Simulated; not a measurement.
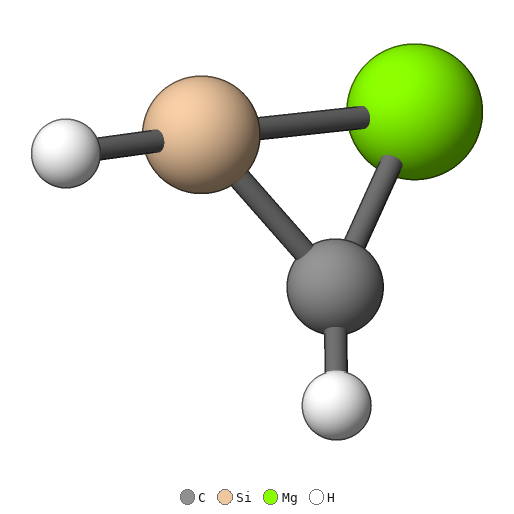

A ball-and-stick model of a molecule. Every bond is drawn as one stick, whatever its order.

The geometry was computed by an optimisation with PBE0-D4/def2-TZVP. No frequency run is at hand to confirm it as a minimum.

Count the atoms of each element.

CH2MgSi, 5 atoms: 1 carbon, 2 hydrogen, 1 magnesium and 1 silicon.

Write the SMILES.

[CH]1=[SiH][Mg]1

The parts below concern this one geometry. Atoms keep their numbers from picture to picture.

**Symmetry**

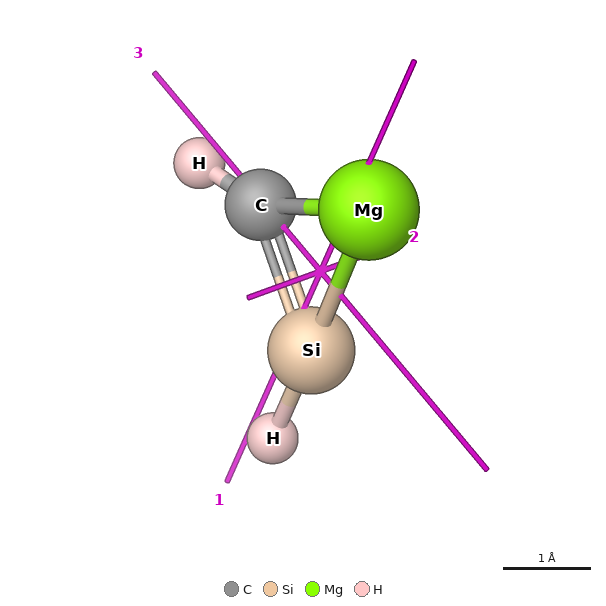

The three principal axes of inertia are drawn and numbered. Distant atoms are faded towards the background colour. No frequency run is at hand to confirm it as a minimum. Masses are those of the most abundant isotopes; constants are for the rigid equilibrium geometry.

Which line is the a axis (least moment of inertia), which b and which c?

a is line 1, b is line 3, c is line 2; the moments are 25.8, 79.5, 105 u Å².

What kind of rotor is it, and what are its rotational constants in cm⁻¹?

An asymmetric top (Cs): A = 0.654, B = 0.212, C = 0.160 cm⁻¹. Ray's parameter κ is −0.79, nearer the prolate limit.

**Dipole moment**

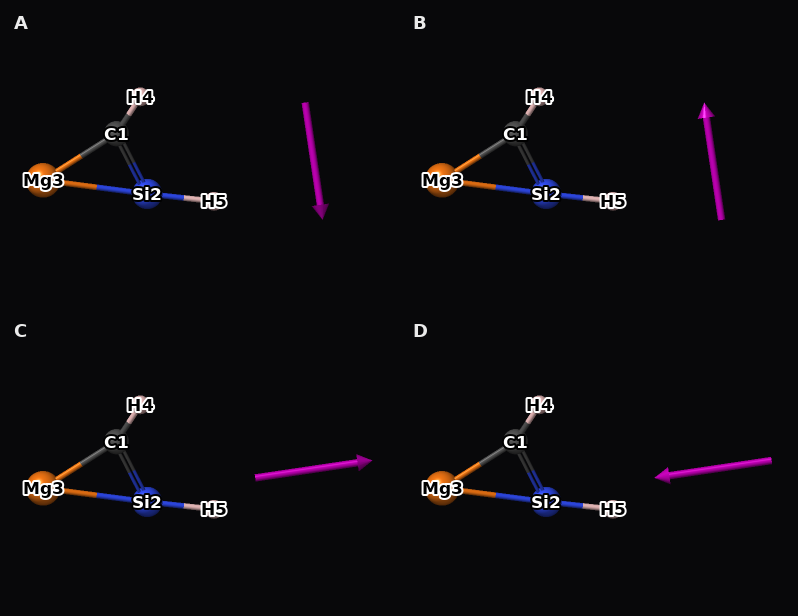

The same molecule four times, each with an arrow. No frequency run is at hand to confirm it as a minimum. Level of theory: RKS PBE0-D4/def2-TZVP.

Which arrow points along the dipole moment, from the negative to the positive end?

D. The dipole moment is 4.67 D; it points from the side of H5 to the side of Mg3 (the outermost atoms at the two ends).

**Charges**

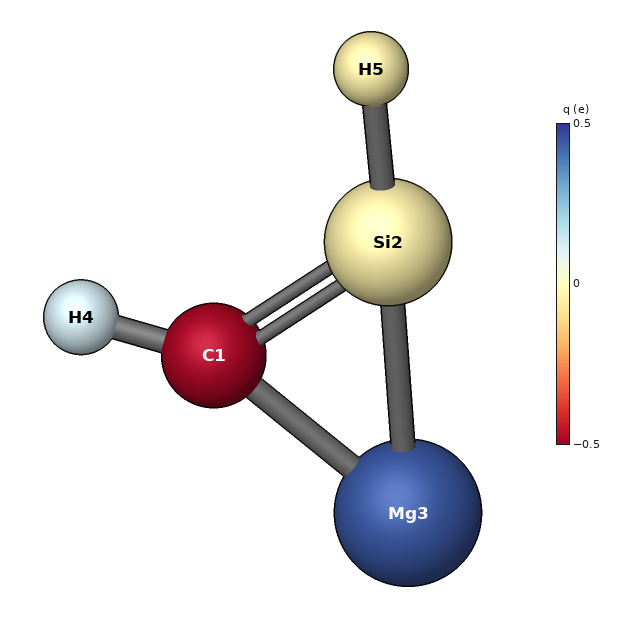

Atoms are coloured by their Mulliken charges. No frequency run is at hand to confirm it as a minimum. Level of theory: RKS PBE0-D4/def2-TZVP.

Give the Mulliken charges atom by atom.

```json
{"atom": "C1", "value (e)": "−0.48"}
{"atom": "Si2", "value (e)": "−0.04"}
{"atom": "Mg3", "value (e)": "0.44"}
{"atom": "H4", "value (e)": "0.12"}
{"atom": "H5", "value (e)": "−0.04"}
```

**Electronic properties**

No frequency run is at hand to confirm it as a minimum. Properties computed with RKS PBE0-D4/def2-TZVPP.

What is the HOMO–LUMO gap?

2.83 eV.

Estimate the HOMO energy (Kohn–Sham orbital).

−5.74 eV.

Mulliken values depend strongly on the basis set and can even reverse the polarity of a bond.

Wall times with 5 atoms in the input: PBE0-D4/def2-TZVPP, 1.6 s; PBE0-D4/def2-TZVP relaxation, 15 s. They ran on 2 threads of Arm Neoverse V2. Launch command: `dft run in.yaml --threads 2 --pin off --events-out ev --progress --plain --max-ram 4352MiB`. This isn't a like-for-like benchmark. The hosts were shared, so the times are rough. The program was a development build.
